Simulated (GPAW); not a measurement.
# Deformation density of ZnSnSb₂

ZnSnSb₂, tetragonal, space group I4̄2d (No. 122); a = 6.369 Å and c = 12.801 Å. Plotted is the PBE density from GPAW (a 450 eV cutoff and 4 × 4 × 4 k-points) minus the superposed densities of free spherical atoms, in a plane that holds the shortest Sb–Zn distance. The geometry is the one relaxed with PBE. Red marks more electrons than in the free atoms, blue fewer; grey discs hide the 0.65 Å about each nucleus in or near the plane.

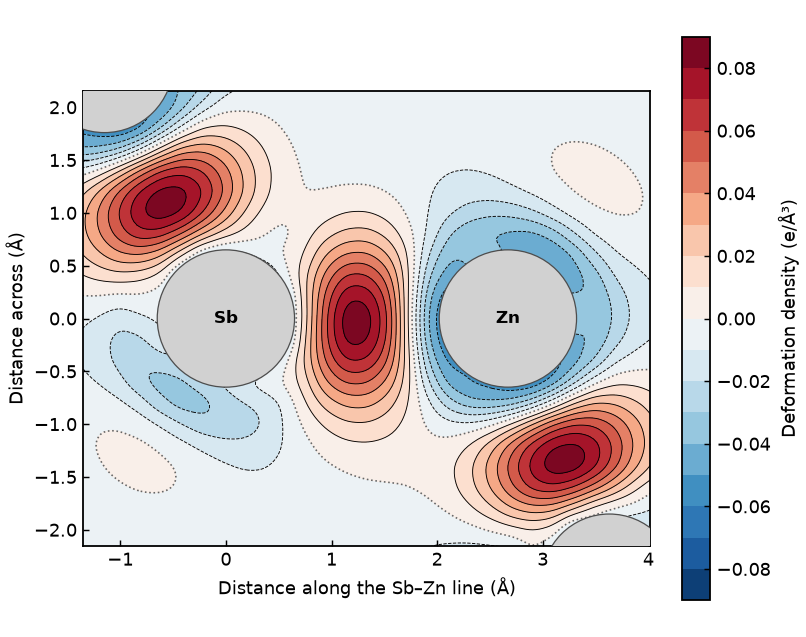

## Exercises

1. Does electron density gather or thin out halfway between Sb and Zn?
2. How far apart are Sb and Zn?
3. What would the map show for atoms that didn't interact?

## Answers

1. It gathers: the map stands at 0.088 e/Å³ there.
2. 2.67 Å, read along the horizontal axis.
3. Zero everywhere, since the free atoms' density is taken off.

Such a ridge between two nuclei is what a covalent bond looks like: electrons are shared there. Counted over the region closer to an atom than to any other, the charges are Sb −0.07 e, Zn +0.07 e and Sn +0.08 e (positive where electrons were lost). Whether ZnSnSb₂ takes this structure at room conditions isn't tested here.

Unless a measurement is named, the values are calculated.

The run (GPAW, SCF and density, PBE, ZnSnSb2, 8 atoms, k-mesh 4×4×4, cutoff 450 eV) took 64 s on 4 MPI ranks of Arm Neoverse V2, shared host.
